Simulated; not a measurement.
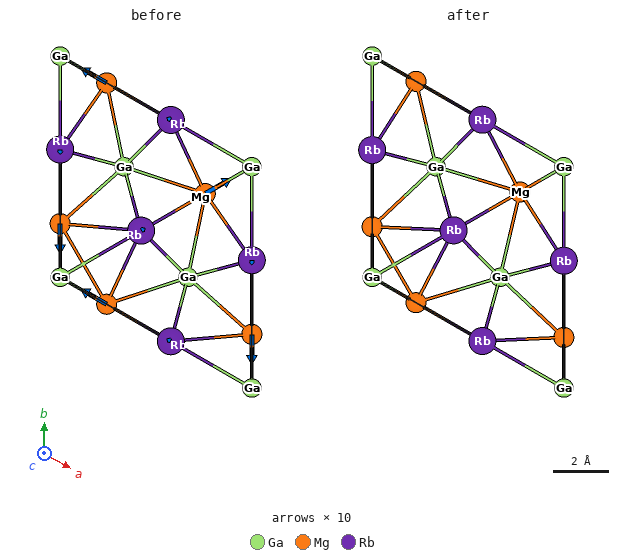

The structure of a crystal of RbMgGa (a generated structure, set up in P-62m) before (left) and after (right) a relaxation, at one scale. The blue arrows give the displacements, 10 times their true length.

A ball-and-stick model of the cell of the calculation, reduced to other axes, seen along the c axis. Lengths and directions refer to the drawn axes.

The start is a swapped structure.

Computed with DFT, PAW plane waves, LDA.

Input
```yaml
crystal:
  lattice:
    - [4.049937, 7.014693, 0.0]
    - [-4.049937, 7.014693, 0.0]
    - [0.0, 0.0, 4.894144]
  atoms:
    - { symbol: Ga, position: [0.0, 0.0, 0.0] }
    - { symbol: Ga, position: [0.3333, 0.3334, 0.5] }
    - { symbol: Ga, position: [0.6667, 0.6666, 0.5] }
    - { symbol: Mg, position: [0.7572, 0.2428, 0.5] }
    - { symbol: Mg, position: [0.2428, 0.0, 0.5] }
    - { symbol: Mg, position: [0.0, 0.7572, 0.5] }
    - { symbol: Rb, position: [0.4224, 0.5776, 0.0] }
    - { symbol: Rb, position: [0.5776, 0.0, 0.0] }
    - { symbol: Rb, position: [0.0, 0.4224, 0.0] }
  symmetry: { tolerance: 0.0003 }
kpoints:
  mp_grid: { grid: [5, 5, 7], shift: [0, 0, 0] }
magnetization:
  spin_polarized: false
scf:
  occupations: { method: fermi_dirac }
  lower_state_search: "off"
hamiltonian:
  pseudopotentials: { kind: paw }
  xc: lda
basis:
  ecutwfc: 420
  fft_grid_basis: typed
relax:
  max_steps: 60
  f_tol: 0.03
output:
  forces: true
  stress: true
  eigenvalues: true
  bader: true
  populations: true
  elf: true
  write_potential: true
  volumetric_format: npy
  dos:
    e_range: [-12, 8]
    de: 0.05
    projected: { site_lists: { Ga: [Ga], Mg: [Mg], Rb: [Rb] } }
  write_density: true
checkpoint:
  read: saved_state
```

Command:
```bash
dft run input.yaml --threads 2 --pin off --max-ram 2560MiB --backend cpu --events-out ev --progress --plain --runs-dir out
```

Q: Summarise the run.

A: After 3 accepted moves (4 points after the start) the energy has fallen by 39.5 meV per cell of the calculation. The largest force component goes from 0.21 to 0.0036 eV/Å. 1 step only repeated the SCF at the same geometry. The largest moves, 0.11 Å, are those of Mg4, Mg5 and Mg6. Mg6 goes along [1 1 0]. By element the largest moves are Mg 0.11 Å, Rb 0.02 Å. Ga stays in place. The cell stays as it was. Some distances before and after: Mg4–Mg5 3.406 → 3.209 Å, Ga2–Mg4 3.132 → 3.209 Å, Mg4–Rb7 3.653 → 3.723 Å, Ga1–Mg4 3.139 → 3.069 Å. The space group stays P-62m (No. 189). Cost: 100 s on 2 threads of Arm Neoverse V2, with other jobs on the host, peak memory 0.64 GiB.
